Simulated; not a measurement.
Input

```
crystal:
  periodic: [false, false, false]
  atoms:
    - {symbol: C, position_ang: [0.126868, 0.859639, 1.588517]}
    - {symbol: Al, position_ang: [-0.648026, -0.831199, 1.926851]}
    - {symbol: B, position_ang: [-1.211518, 1.378647, 1.967082]}
    - {symbol: Sb, position_ang: [-3.002730, 0.014063, 2.596771]}
    - {symbol: H, position_ang: [-1.571689, 2.541554, 2.007762]}
    - {symbol: H, position_ang: [1.056024, 1.351370, 1.274725]}
basis:
  gaussian: {orbitals: def2-TZVPD}
magnetization: {spin_polarized: true, initial_magnetization: 1}
hamiltonian: {xc: {name: PBE0}}
output: {forces: true, orbitals: {seedname: orbitals}}
```

Run with:

```sh
dft run input.yaml --threads 1 --pin off --max-ram 2610MiB --events-out events.jsonl --progress --plain --runs-dir runs
```

Geometry: BLYP-D3(BJ)/def2-SVP; core potentials replace the inner electrons of Sb.

Theory: isolated molecule in a Gaussian basis; Kohn-Sham density functional theory, functional PBE0.

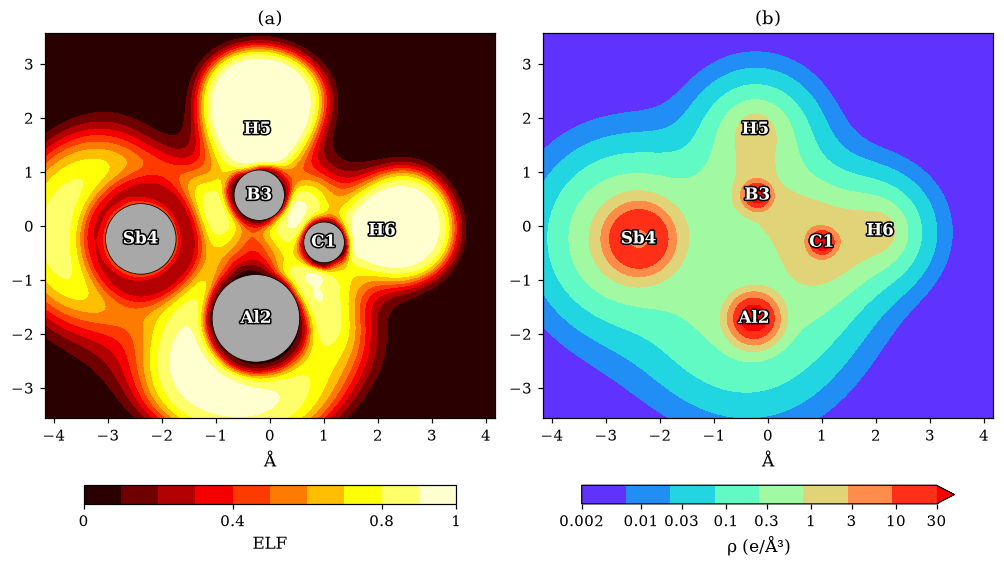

CH2AlBSb (doublet). (a) ELF; (b) electron density on the molecular plane. Grey discs cover the atomic cores in the ELF map.

### What do the fields say about this system?

- The plane passes through C, Al, B, Sb and H nuclei.
- C–B (1.48 Å): ρ is about 1.5 e/Å³ halfway; the ELF peaks at about 0.95 between the atoms (a covalent bond).
- C–Al (1.89 Å): the density is about 0.67 e/Å³ at the midpoint; the ELF peaks at about 0.85 in the valence shell of C, 0.7 Å from its nucleus, and is about 0.65 at the midpoint.
- Al–B (2.28 Å): the density is about 0.37 e/Å³ at the midpoint, with its minimum of 0.32 e/Å³ about 0.9 Å from Al; the ELF peaks at about 0.55 in the valence shell of B, 0.7 Å from its nucleus, and is about 0.35 at the midpoint.
- B–Sb (2.34 Å): ρ is about 0.57 e/Å³ halfway; the ELF peaks at about 0.90 in the valence shell of B, 0.9 Å from its nucleus, and drops to about 0.20 between the two atoms.
- Al–Sb (2.59 Å): ρ at the midpoint is about 0.4 e/Å³, with its minimum of 0.34 e/Å³ about 0.9 Å from Al; the ELF is about 0.65 at the midpoint.
- The ELF also peaks beside Al2 and Sb4, away from the bonds: non-bonding electrons, paired or unpaired.

Cost: the run behind this (6 atoms in its input) needed 50 s of wall time on one thread of AMD EPYC (Zen 3). The host was shared, so the time is rough. The program was a development build.
